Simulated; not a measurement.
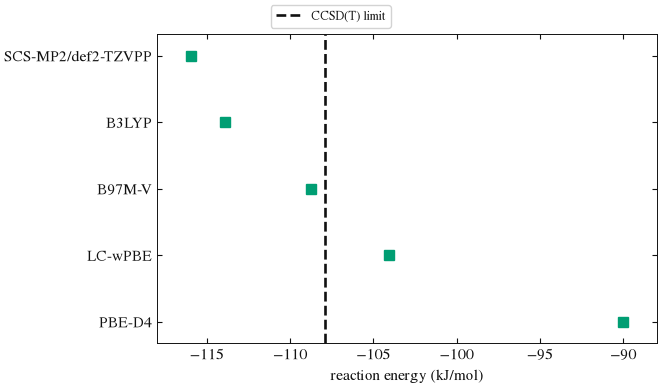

Electronic reaction energy of C₂H₁₀OSi₂ (O[SiH2]CC[SiH3]) + CH₄GeO ([CH3][Ge][OH]) [singlet] → CH₆GeOSi ([CH3][Ge][O][SiH3]) [singlet] + C₂H₈OSi (CC[SiH2]O) (SMILES in brackets) at several levels (functionals in def2-TZVPP unless a basis is named), isolated molecules at PBE0-D4 triple-zeta geometries, minima by their frequencies, no zero-point or thermal terms. The line is frozen-core CCSD(T) at the basis limit (MP2 extrapolated from triple and quadruple zeta, plus CCSD(T) less MP2 in a smaller set). No dispersion term is added to B3LYP and LC-wPBE. The distance of SCS-MP2/def2-TZVPP to the limit includes basis error.

What do zero-point energy and temperature add?

Answer. Zero-point change 0.8 kJ/mol; at 298.15 K and 1 bar the CCSD(T) limit plus thermal terms gives an enthalpy of reaction of −105.4 and a free energy of −111.4 kJ/mol (harmonic PBE0-D4 modes, ideal gas).

What range do the values span, the line included?

Answer. From −115.9 kJ/mol (SCS-MP2/def2-TZVPP) to −90.0 kJ/mol (PBE-D4).

Known limits of this run: no scalar relativity up to krypton; outer-core shells are correlated without core-valence functions, which makes the correlated values less sure; one conformer of each flexible molecule.
